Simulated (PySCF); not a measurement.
# C$_{7}$H$_{8}$F$_{4}$: what the fields show

The calculation's input:

```
{"job": {"xc": "PBE0", "basis": "pcSseg-1", "kind": "nmr", "pop": true}, "charge": 0, "multiplicity": 1}
F      2.827522     0.544245     1.120659
C      2.039177    -0.006078     0.184422
F      2.708899     0.097576    -0.981284
F      1.994079    -1.314167     0.462431
C      0.712846     0.721207     0.089241
C     -0.288200     0.422827    -1.047564
C     -0.612817    -1.063011    -0.848977
C     -0.823877    -1.076238     0.681945
C     -0.528173     0.399339     0.945143
F     -0.584554     0.819648     2.235892
C     -1.349866     1.092732    -0.153785
H      0.961504     1.783463     0.142730
H     -0.088980     0.763740    -2.057456
H      0.200037    -1.712932    -1.166524
H     -1.511264    -1.346288    -1.394576
H     -1.846479    -1.318252     0.967414
H     -0.151812    -1.745817     1.212133
H     -1.287886     2.176427    -0.125218
H     -2.379959     0.770828    -0.274086
```

Launched as:

```sh
OMP_NUM_THREADS=1 python ens_run.py task.json out
```

Geometry: GFN2-xTB.

Level of theory: PySCF 2.14.0, PBE0/pcSseg-1, SCF density, gas phase, non-relativistic.

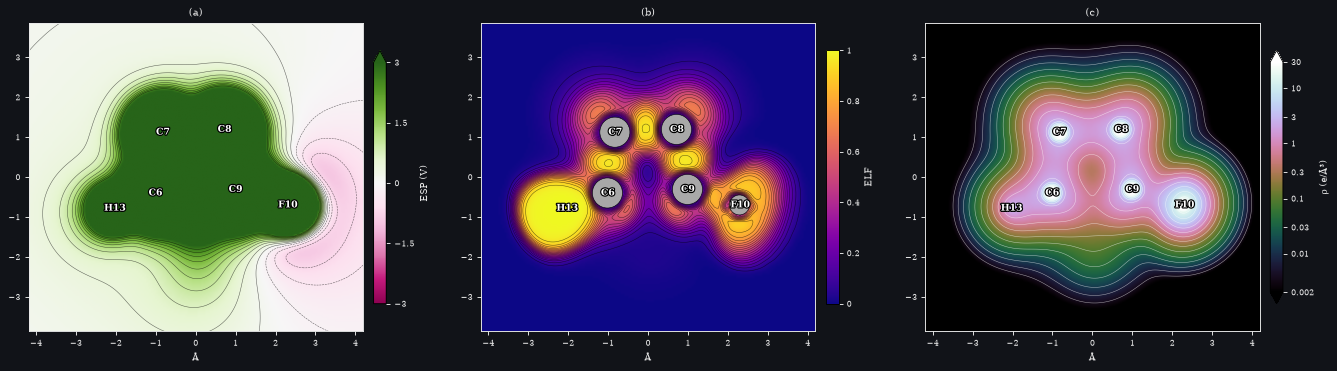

Figure 1. (a) molecular electrostatic potential; (b) electron localisation function; (c) total electron density on the plane of atoms C7, C6 and H13. Grey discs cover the atomic cores in the ELF map.

Question: What does the map show?

Answer:
- The section cuts through C, F and H sites.
- C–F (1.36 Å): the density is about 2.2 e/Å³ at the midpoint, with its minimum of 1.7 e/Å³ about 0.5 Å from C; the ELF peaks at about 0.85 between the atoms: a shared but strongly polarised pair.
- C–C (1.53 Å): the density is about 1.6 e/Å³ at the midpoint; the ELF peaks at about 0.95 between the atoms; a covalent bond.
- C–H (1.08 Å): the density is about 2 e/Å³ at the midpoint; the ELF climbs to about 1 towards the hydrogen, as it does in any bond to H (a covalent bond by its length).
- The ELF also peaks beside F10, away from the bonds: lone-pair regions.
- In this plane, outside the dense part of the molecule, the potential is most negative (−1.0 V) near F10.

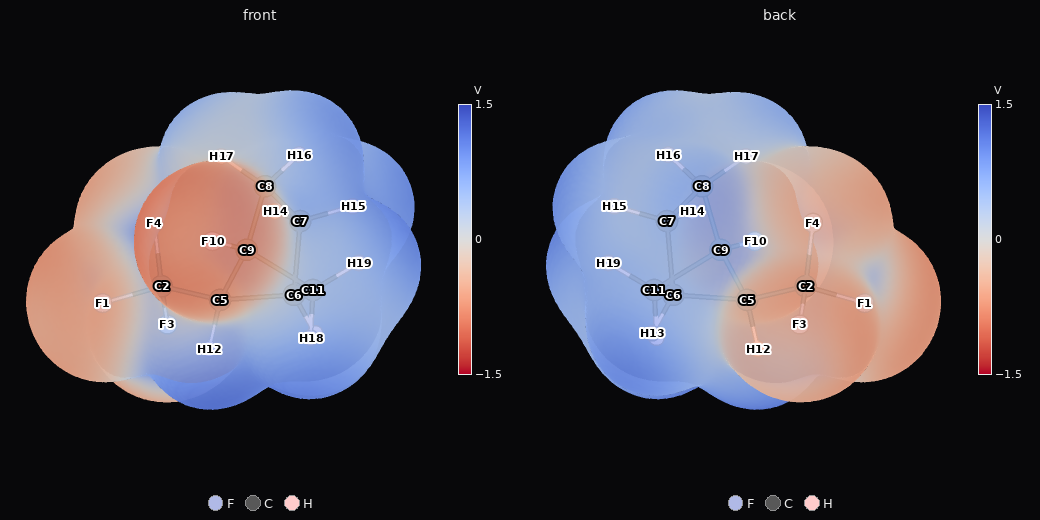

Figure 2. The electrostatic potential painted on the density surface at 0.002 e/bohr³, seen from the front and from behind; red is negative and blue positive.

Question: Describe the electrostatic potential map.

Answer: The most negative region (about −0.9 V, or −21 kcal/mol for a unit charge) lies over F10, the most positive (about +1.1 V, or +25 kcal/mol for a unit charge) over H12.

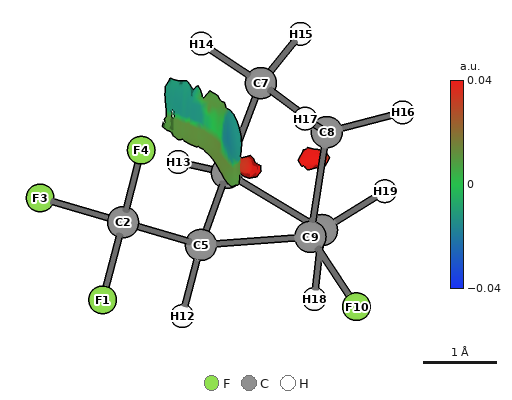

Figure 3. Non-covalent interaction (NCI) plot: the surface where the reduced density gradient is 0.5, for densities under 0.05 a.u., coloured by sign(λ₂)ρ; seen at a tilt.

Question: What holds or crowds the atoms apart from the covalent bonds?

Answer: Between H17 and C8 on one side and F4 on the other: a weak contact, attractive (blue-green) on one side and crowded (olive to red) on the other; inside the ring or cage of C6, C7, C8, C9 and C11: steric crowding (red); inside the ring or cage of C5, C6, C7, C8 and C9: steric crowding (red).

Timing: the PBE0/pcSseg-1 NMR shielding run behind this (19 atoms in its input) needed 48 s of wall time on one thread of AMD EPYC 7B13, with a peak memory of 1 GiB. The host was shared, so the time is rough.
